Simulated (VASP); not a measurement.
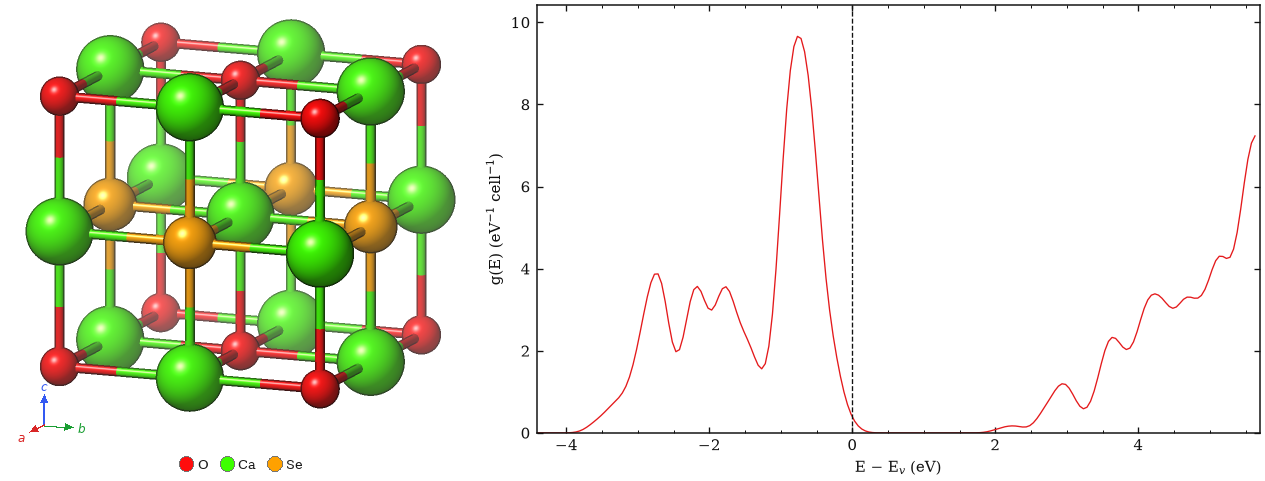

Density of states, beside the structure. Energies are counted from the top of the valence band. The curve is built from the levels of the k mesh with Gaussians 0.3 eV wide, which also blur the band edges.

System: Ca2SeO, space group Cmmm, 4 atoms in the cell, shear (xy) strain +2.9%.

```
O Ca Se
1.0
     3.88286    0.05688    0.00000
     0.05688    3.88286    0.00000
     0.00000    0.00000    5.49445
O Ca Se
1 2 1
Direct
  0.00000 0.00000 0.00000
  0.00000 0.00000 0.50000
  0.50000 0.50000 0.00000
  0.50000 0.50000 0.50000
```

Method: DFT, PBE, plane waves, PAW, 6×6×6 k mesh, 520 eV cutoff, Fermi-Dirac smearing of 0.02 eV (VASP 6.6.1).

### Metal or insulator, going by the density of states?

There is a gap; over the k points computed it is 2.04 eV (direct among those points).

### How wide is the upper valence band?

The upper group of valence states starts about 3.6 eV under the valence-band top, with a gap beneath it; it holds about 12 electrons a cell.

### Where is the tallest peak of the filled states in the window?

Within the window shown, the tallest peak of the filled states lies 0.8 eV under the valence-band top, at about 9.7 states per eV and cell.

The PBE single point behind this (4 atoms in its input) took 3.4 min of wall time on one MPI rank of Intel Xeon Platinum 8488C. The command was `mpirun -np 1 vasp_std`. The host was shared with other jobs, which can slow a run.
